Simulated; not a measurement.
# Scatterers in a linear Fe chain, part 5 of 6

Aim: how strongly do single defects scatter electrons in this chain?

DFT PBEsol, plane waves, PAW; relaxation of a chain's period (the session's first sound run).

So far, conductance of the junction (G₀): step 5 (the open system, 13 atoms) 0.913.

### Step 7. Relaxation of the scattering region, 14 atoms

This step: DFT PBEsol, plane waves, PAW; relaxation of a junction in a chain, ends held.

System of this step: linear Fe chain, Li placed at the side, top site. The cell holds 14 atoms: 13 Fe and 1 Li. Cell: a = 7.500 Å, b = 7.500 Å, c = 28.902 Å, α = 90.0°, β = 90.0°, γ = 90.0°. Regions: held atoms, 7 atoms (7 Fe); free atoms, 7 atoms (6 Fe and 1 Li). Vacuum lies along a and b. The structure's axis is c.

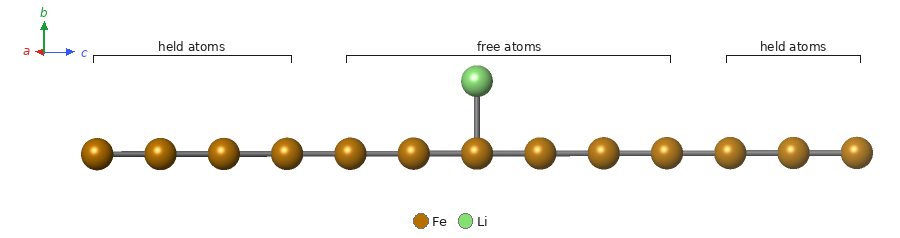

The cell of this step (iron orange, lithium green).

7 atoms at the defect are free to relax, while 7 stay where the perfect chain has them, so that the ends still repeat as a lead.

Contents of input.yaml:

```yaml
crystal:
  lattice:
    - [7.5, 0.0, 0.0]
    - [0.0, 7.5, 0.0]
    - [0.0, 0.0, 28.9019369149]
  atoms:
    - { symbol: Fe, position: [0.5, 0.5, 0.0], spin: 2.91 }
    - { symbol: Fe, position: [0.5, 0.5, 0.076923077], spin: 2.91 }
    - { symbol: Fe, position: [0.5, 0.5, 0.153846154], spin: 2.91 }
    - { symbol: Fe, position: [0.5, 0.5, 0.230769231], spin: 2.91 }
    - { symbol: Fe, position: [0.5, 0.5, 0.307692308], spin: 2.91 }
    - { symbol: Fe, position: [0.5, 0.5, 0.384615385], spin: 2.91 }
    - { symbol: Fe, position: [0.5, 0.5, 0.461538462], spin: 2.91 }
    - { symbol: Fe, position: [0.5, 0.5, 0.538461538], spin: 2.91 }
    - { symbol: Fe, position: [0.5, 0.5, 0.615384615], spin: 2.91 }
    - { symbol: Fe, position: [0.5, 0.5, 0.692307692], spin: 2.91 }
    - { symbol: Fe, position: [0.5, 0.5, 0.769230769], spin: 2.91 }
    - { symbol: Fe, position: [0.5, 0.5, 0.846153846], spin: 2.91 }
    - { symbol: Fe, position: [0.5, 0.5, 0.923076923], spin: 2.91 }
    - { symbol: Li, position: [0.5, 0.836266667, 0.461538462] }
magnetization:
  spin_polarized: true
kpoints:
  mp_grid: { grid: [1, 1, 3] }
scf:
  occupations: { method: fermi_dirac, width: 0.05 }
hamiltonian:
  xc: pbesol
relax:
  constraints: [{ sites: [0, 1, 2, 3, 10, 11, 12] }]
  f_tol: 0.03
  max_steps: 40
```

Launch:

```sh
> dft run input.yaml --threads 4 --pin off --max-ram 8192MiB --backend cpu --events-out ev --progress --plain --runs-dir out
```

Numbers of over 12 decimals in the logs are rounded to 6 here.

Log:

```text
Warning: crystal.symmetry: narrowed to the stabiliser of the relax constraints — unitary ops 4 → 2; lowered at sites 3, 9 (the operations that carried what is held of a site onto what its image site leaves free; the constrained walk keeps no symmetry that its constraints do not admit)
Engine: dft, aarch64-unknown-linux-gnu
Pseudopotentials: kind: paw
Pseudopotential: Fe, paw, valence charge 16, recommended cutoff 420 eV (normal), Fe.paw
Pseudopotential: Li, paw, valence charge 3, recommended cutoff 420 eV (normal), Li.paw
Functional definition: PBEsol
  exchange = pbesol_x
  correlation = pbesol_c
Crystal: 14 atoms, lattice volume = 1625.734 Å³
Basis set: ecut = 420 eV, 31777 PW (Γ), exchange–correlation on 108×108×400 points (8 copies of the dense FFT grid, shifted against one another)
Bands: 150, of which v1, the nominal top of the filled ones, is band 106 counted from 1 (105 counted from 0)
Symmetry: 2 space group operations
k-points: 2 of 3 (time reversal used)
Non-local potential: Fe, projectors of the file, l = 0: 3, l = 1: 2, l = 2: 3, l = 3: 1
Non-local potential: Li, projectors of the file, l = 0: 3, l = 1: 2, l = 2: 1
PAW form: soft (Blöchl's): semilocal exchange-correlation on the pseudo side does not see the compensation charge
PAW frozen core: Fe, regenerated for the run's functional, and the local potential with it (the file was generated under x = pbe(κ = 0.804, μ = 0.219515), c = pbe(β = 0.066725))
PAW one-centre angular grid: Fe, 590 points (default); XC on 64 Gauss nodes
PAW one-centre angular grid: Li, 110 points (default); XC on 64 Gauss nodes
Initial density: superposition of atomic densities (neutral atoms: chi_scale 0, normalization atom)
Starting moments: Σ|m| = 37.83 μB on 13 of 14 sites
Initial wavefunctions: pseudopotential atomic-orbital guess
Functional: x = pbesol(κ = 0.804, μ = 0.123457), c = pbesol(β = 0.046)
SCF iter   1: F=—  HF=-57976.763378 eV  |F-HF|=—  |Δ(HF+E_count)|=         —  Δρ=2.88e-2 (↑2.88e-2 ↓2.11e-2)  dr2=2.23e1  dr2_m=6.05e0  M=43.088 μB ∫|m|=43.255 μB  β_m=0.30  ethr=3.10e-3  ⟨swp⟩=8.2  Hψ=2651  notcnv=0  defer=16
Mixer restart at iter 1: flushing history
preconditioner: auto → LDOS  [metal: Δε(μ)=0.008 eV  Ē_g=3.756 eV  σ=0.050 eV  W_gap=0.04  n_scr=220 (ndim 8)  ℏωp=9.4 eV  f_vac=0.647  D(μ)=47.15/eV (n_scr^D=336)]
spin=Collinear: LDOS preconditioning applied to the charge; magnetization (m = ρ↑ − ρ↓) channel mixes plain (no charge-response kernel on spin).
SCF iter   2: F=—  HF=-57982.727824 eV  |F-HF|=—  |Δ(HF+E_count)|=    5.96e0  Δρ=1.60e-2 (↑1.52e-2 ↓1.60e-2)  dr2=7.04e0  dr2_m=2.80e0  M=43.055 μB ∫|m|=43.305 μB  β_m=0.52  ethr=3.10e-3  ⟨swp⟩=3.0  Hψ=1032  notcnv=0  defer=72
[...]
relax step  35: F+E_penalty+E_count = -57992.40438287 eV  Δ(F+E_penalty+E_count) = -1.375e-1 eV  max|allowed force component| = 3.767e-1 eV/Å  Δτ_max = 0.1947 Å  (25 SCF iters, dr2 threshold 6.58e-5 eV, accepted)
relax step  40: F+E_penalty+E_count = -57993.56786321 eV  Δ(F+E_penalty+E_count) = -1.953e-1 eV  max|allowed force component| = 4.344e-1 eV/Å  Δτ_max = 0.1955 Å  (14 SCF iters, accepted)
Step failed. What follows is not a result of the run: it is the report of the last solve that finished, which converged after 14 SCF iterations.
Magnetization: 41.0354 μB (126.0177 up, 84.9823 down)
Absolute magnetization: 42.1043 μB (∫|ρ↑−ρ↓|, with the PAW one-centre terms)
Spin contamination: 0.4695 ħ² per cell (⟨S²⟩ above its minimum at these occupations)
Per-site moments (μB) at R_I (Å): [(2.903397, 0.917081), (2.901426, 0.917081), (2.894927, 0.917081), (2.578289, 0.885723), (2.669841, 0.885723), (2.623068, 0.895934), (2.724732, 0.903456), (2.652698, 0.895934), (2.804204, 0.846707), (2.546337, 0.846707), (2.864492, 0.917081), (2.885778, 0.917081), (2.913902, 0.917081), (0.022401, 1.118569)]
Free energy (F): -57993.567863 eV
Harris-Foulkes:  -57993.567863 eV  (|F-HF|=8.05e-8)
Internal energy: -57993.402752 eV  (E = F + TS)
E sigma→0 (E₀):  -57993.485307 eV
Entropy (-TS):   -0.165112 eV (-11.794 meV/atom)
Fermi energy:    -1.550482 eV
--- Per-component energies (eV) ---
  E_band       = -7001.608467
  E_kinetic    = 4543.602115
  E_local      = -86490.758430  (includes V_loc(G=0)·N_el)
  E_nonlocal   = 2953.259198
  E_hartree    = 38963.049554
  E_xc         = -1470.180051
  E_vxc        = -1897.834635  (∫ρ·V_xc dr)
  E_paw        = -17464.980664  (= ΣΔE_a)
  E_vpaw       = -4035.999598  (= ΣTr[D̂ρ^β])
  E_aug_tail   = 0.010921  (compensation charges beyond the density's cutoff)
  E_ewald      = 970.264982
  E_core_change = 2.329622  (= ΣΔE_core)
  E_smearing   = -0.165112  (= −TS)
  E_closure    = -0.000000  (closes the sum)
  Σ components = -57993.567863   (vs F -57993.567863, Δ=0.00e0)
--- Forces (eV/Å), atoms counted from 1 ---
  atom   1  Fe     0.00000000     0.04169759     0.09918685
  atom   2  Fe     0.00000000    -0.04649740    -0.16203378
  atom   3  Fe     0.00000000    -0.17676997     0.32219747
  atom   4  Fe     0.00000000     0.23458549     0.24700158
  atom   5  Fe     0.00000000    -0.21196811     0.30500963
  atom   6  Fe     0.00000000     0.28828058    -0.32999861
  atom   7  Fe     0.00000000    -0.11917333    -0.06673745
  atom   8  Fe     0.00000000    -0.08718911    -0.20053277
  atom   9  Fe     0.00000000     0.05081518     0.43439159
  atom  10  Fe     0.00000000     0.09364144     0.12058787
  atom  11  Fe     0.00000000    -0.29567597    -0.49002813
  atom  12  Fe     0.00000000     0.19578888    -0.10343739
  atom  13  Fe     0.00000000    -0.08293009    -0.01379836
  atom  14  Li     0.00000000     0.11541224    -0.16191443
  max |Σ_I F_I| component: 1.06e-4 eV/Å
End of that report.
Error: geometry relaxation did not converge after 40 steps: max|allowed force component| = 4.34e-1 eV/Å (threshold 3.0e-2). Raise `relax.max_steps` over both its present limit and 40, loosen `relax.f_tol`, or start from a geometry closer to equilibrium. Where this run's directory can be resumed (`checkpoint.write`), a resume goes on for up to `relax.max_steps` more
```

The job ended after 32 min (4 threads of Arm Neoverse V2, shared host; peak memory 3.9 GiB).

The run stopped without converging, so none of its numbers is a property of the system.

The program's message: “Error: geometry relaxation did not converge after 40 steps: max|allowed force component| = 4.34e-1 eV/Å (threshold 3.0e-2). Raise `relax.max_steps` over both its present limit and 40, loosen `relax.f_ …”

### Step 8. Relaxation of the scattering region, 15 atoms

System of this step: linear Fe chain, CO placed at the side, top site. The cell holds 15 atoms: 13 Fe, 1 C and 1 O. Its edges and angles: a = 7.500 Å, b = 7.500 Å, c = 28.902 Å, α = 90.0°, β = 90.0°, γ = 90.0°. Regions: held atoms, 7 atoms (7 Fe); free atoms, 8 atoms (6 Fe, 1 C and 1 O). Vacuum lies along a and b. The structure's axis is c.

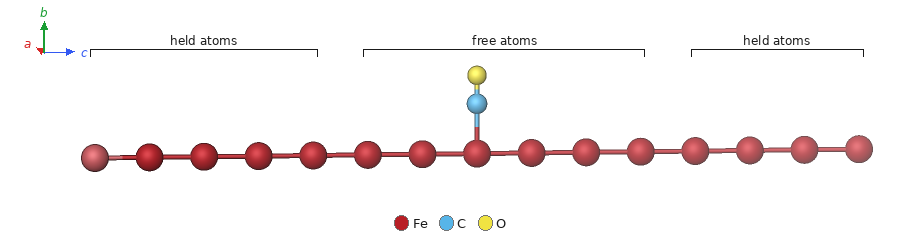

The cell of this step (iron red, carbon blue, oxygen yellow). Some periodic images of atoms are drawn too.

8 atoms at the defect are free to relax, while 7 stay where the perfect chain has them, so that the ends still repeat as a lead.

Changes to input.yaml since step 7:

```diff
@@ -19,3 +19,4 @@
     - { symbol: Fe, position: [0.5, 0.5, 0.923076923], spin: 2.91 }
-    - { symbol: Li, position: [0.5, 0.836266667, 0.461538462] }
+    - { symbol: C, position: [0.5, 0.769013333, 0.461538462] }
+    - { symbol: O, position: [0.5, 0.922346667, 0.461538462], spin: 0.3 }
 magnetization:
```

Log:

```text
Warning: crystal.symmetry: narrowed to the stabiliser of the relax constraints — unitary ops 4 → 2; lowered at sites 3, 9 (the operations that carried what is held of a site onto what its image site leaves free; the constrained walk keeps no symmetry that its constraints do not admit)
Engine: dft, aarch64-unknown-linux-gnu
Pseudopotentials: kind: paw
Pseudopotential: Fe, paw, valence charge 16, recommended cutoff 420 eV (normal), Fe.paw
Pseudopotential: C, paw, valence charge 4, recommended cutoff 420 eV (normal), C.paw
Pseudopotential: O, paw, valence charge 6, recommended cutoff 420 eV (normal), O.paw
Functional definition: PBEsol
  exchange = pbesol_x
  correlation = pbesol_c
Crystal: 15 atoms, lattice volume = 1625.734 Å³
Basis set: ecut = 420 eV, 31777 PW (Γ), exchange–correlation on 108×108×400 points (8 copies of the dense FFT grid, shifted against one another)
Bands: 154, of which v1, the nominal top of the filled ones, is band 109 counted from 1 (108 counted from 0)
Symmetry: 2 space group operations
k-points: 2 of 3 (time reversal used)
Non-local potential: Fe, projectors of the file, l = 0: 3, l = 1: 2, l = 2: 3, l = 3: 1
Non-local potential: C, projectors of the file, l = 0: 2, l = 1: 2, l = 2: 1
Non-local potential: O, projectors of the file, l = 0: 2, l = 1: 2, l = 2: 1
PAW form: soft (Blöchl's): semilocal exchange-correlation on the pseudo side does not see the compensation charge
PAW frozen core: Fe, regenerated for the run's functional, and the local potential with it (the file was generated under x = pbe(κ = 0.804, μ = 0.219515), c = pbe(β = 0.066725))
PAW frozen core: C, regenerated for the run's functional, and the local potential with it (the file was generated under x = pbe(κ = 0.804, μ = 0.219515), c = pbe(β = 0.066725))
PAW frozen core: O, regenerated for the run's functional, and the local potential with it (the file was generated under x = pbe(κ = 0.804, μ = 0.219515), c = pbe(β = 0.066725))
PAW one-centre angular grid: Fe, 590 points (default); XC on 64 Gauss nodes
PAW one-centre angular grid: C, 110 points (default); XC on 64 Gauss nodes
PAW one-centre angular grid: O, 110 points (default); XC on 64 Gauss nodes
Initial density: superposition of atomic densities (neutral atoms: chi_scale 0, normalization atom)
Starting moments: Σ|m| = 38.13 μB on 14 of 15 sites
Initial wavefunctions: pseudopotential atomic-orbital guess
Functional: x = pbesol(κ = 0.804, μ = 0.123457), c = pbesol(β = 0.046)
SCF iter   1: F=—  HF=-58577.659625 eV  |F-HF|=—  |Δ(HF+E_count)|=         —  Δρ=2.89e-2 (↑2.89e-2 ↓2.24e-2)  dr2=2.02e1  dr2_m=6.35e0  M=43.294 μB ∫|m|=43.570 μB  β_m=0.30  ethr=3.10e-3  ⟨swp⟩=7.8  Hψ=2508  notcnv=0  defer=26
Mixer restart at iter 1: flushing history
[...]
relax step  35: F+E_penalty+E_count = -58598.28999941 eV  Δ(F+E_penalty+E_count) = -1.305e-1 eV  max|allowed force component| = 3.801e-1 eV/Å  Δτ_max = 0.1951 Å  (18 SCF iters, dr2 threshold 1.00e-4 eV, accepted)
relax step  40: F+E_penalty+E_count = -58598.71035843 eV  Δ(F+E_penalty+E_count) = -6.839e-2 eV  max|allowed force component| = 1.546e-1 eV/Å  Δτ_max = 0.1951 Å  (34 SCF iters, accepted)
Step failed. What follows is not a result of the run: it is the report of the last solve that finished, which converged after 34 SCF iterations.
Magnetization: 39.9779 μB (128.9889 up, 89.0111 down)
Absolute magnetization: 41.6346 μB (∫|ρ↑−ρ↓|, with the PAW one-centre terms)
Spin contamination: 0.5417 ħ² per cell (⟨S²⟩ above its minimum at these occupations)
Per-site moments (μB) at R_I (Å): [(2.943964, 0.917081), (2.903689, 0.917081), (2.906776, 0.917081), (3.053107, 0.917081), (2.746598, 0.891959), (2.374780, 0.778194), (1.960981, 0.768266), (2.470461, 0.821623), (2.779835, 0.921430), (2.658177, 0.911238), (2.945696, 0.917081), (2.931486, 0.917081), (2.886010, 0.917081), (-0.072057, 0.521293), (-0.062351, 0.521293)]
Free energy (F): -58598.710358 eV
Harris-Foulkes:  -58598.710358 eV  (|F-HF|=1.76e-8)
Internal energy: -58598.533945 eV  (E = F + TS)
E sigma→0 (E₀):  -58598.622152 eV
Entropy (-TS):   -0.176413 eV (-11.761 meV/atom)
Fermi energy:    -1.702289 eV
--- Per-component energies (eV) ---
  E_band       = -7058.104135
  E_kinetic    = 4778.343762
  E_local      = -94289.030298  (includes V_loc(G=0)·N_el)
  E_nonlocal   = 3058.265670
  E_hartree    = 42743.814570
  E_xc         = -1579.785384
  E_vxc        = -2036.281909  (∫ρ·V_xc dr)
  E_paw        = -17687.632260  (= ΣΔE_a)
  E_vpaw       = -4057.052315  (= ΣTr[D̂ρ^β])
  E_aug_tail   = 0.013354  (compensation charges beyond the density's cutoff)
  E_ewald      = 4375.090631
  E_core_change = 2.386010  (= ΣΔE_core)
  E_smearing   = -0.176413  (= −TS)
  E_closure    = -0.000000  (closes the sum)
  Σ components = -58598.710358   (vs F -58598.710358, Δ=0.00e0)
--- Forces (eV/Å), atoms counted from 1 ---
  atom   1  Fe     0.00000000    -0.01209011     0.23970075
  atom   2  Fe     0.00000000    -0.00283492    -0.73498481
  atom   3  Fe     0.00000000     0.00606876     1.62899717
  atom   4  Fe     0.00000000    -0.00422727    -1.08221751
  atom   5  Fe     0.00000000     0.05356393     0.04454983
  atom   6  Fe     0.00000000     0.00768486     0.08733157
  atom   7  Fe     0.00000000     0.07613667     0.03505054
  atom   8  Fe     0.00000000    -0.04233918     0.07854002
[...]
atom  12  Fe     0.00000000    -0.07756375    -0.69475700
  atom  13  Fe     0.00000000     0.05267732     0.15871278
  atom  14  C      0.00000000    -0.08168764     0.15461863
  atom  15  O      0.00000000    -0.01839235    -0.06417531
  max |Σ_I F_I| component: 1.98e-5 eV/Å
End of that report.
Error: geometry relaxation did not converge after 40 steps: max|allowed force component| = 1.55e-1 eV/Å (threshold 3.0e-2). Raise `relax.max_steps` over both its present limit and 40, loosen `relax.f_tol`, or start from a geometry closer to equilibrium. Where this run's directory can be resumed (`checkpoint.write`), a resume goes on for up to `relax.max_steps` more
```

Wall time 33 min (4 threads); peak memory 4.1 GiB.

No converged result was reached; the numbers in the log don't describe the system.

The program's message: “Error: geometry relaxation did not converge after 40 steps: max|allowed force component| = 1.55e-1 eV/Å (threshold 3.0e-2). Raise `relax.max_steps` over both its present limit and 40, loosen `relax.f_ …”

(Part 5 of 6 ends here.)

[Logs are printed without paths, hosts, clocks, repeated set-up lines and the standing remarks that a program may print on its own settings, such as how far it seeks lower states.]

[Hosts, paths, dates, database ids (printed as entryN), source tags and the programs' standing remarks are cut or masked in the printed files.]
